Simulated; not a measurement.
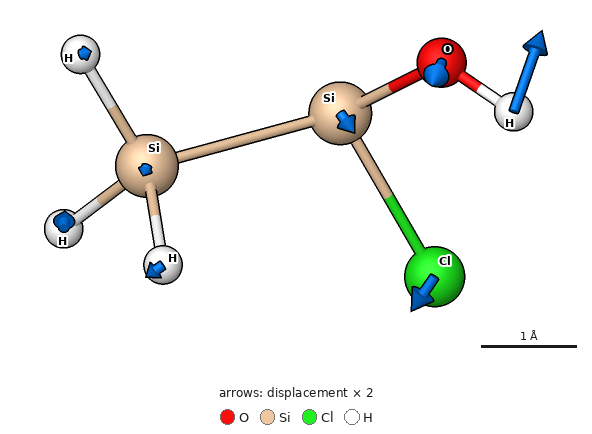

This is a relaxation of Si₂H₄OCl (multiplicity 2) (coarse preliminary run). The starting structure is drawn; blue arrows show the displacements, 2 times their true length. The two geometries are superimposed by the best rigid fit.

Style: ball-and-stick. Shown from a free direction.

The start comes from a force field.

Theory: UKS PBE-D4/def2-SVP. (force threshold 0.03 eV/Å; at most 200 steps)

Q: Describe the change and its energy.

A: An H atom moves most after the best rigid fit: 0.48 Å. By element the largest moves are H 0.48 Å, O 0.27 Å, Cl 0.24 Å, Si 0.14 Å. Near-neighbour distances that change, for instance: Si–Si 2.298 → 2.367 Å, O–Si 1.634 → 1.684 Å, H–Si 1.542 → 1.506 Å, H–O 0.948 → 0.975 Å. Bond angles that change, for instance: O–Si–Cl 100.1° → 109.9°, O–Si–Si 112.7° → 106.0°, H–Si–H 104.7° → 109.6°. Among other motions, groups turn about O–Si by about 55°. After 7 accepted moves (8 points after the start) the energy has fallen by 5.27 kcal/mol. The largest force component goes from 1.5 to 0.028 eV/Å. The line search rejected the trial step at point 4 of the run, counted from 0.

A run of the calculation behind this (8 atoms in its input) took 11 s of wall time on 4 threads of Arm Neoverse V2. Command: `dft run in.yaml --threads 4 --pin off --events-out ev --progress --plain --max-ram 10444MiB`. The host was shared, and the program was a development build.
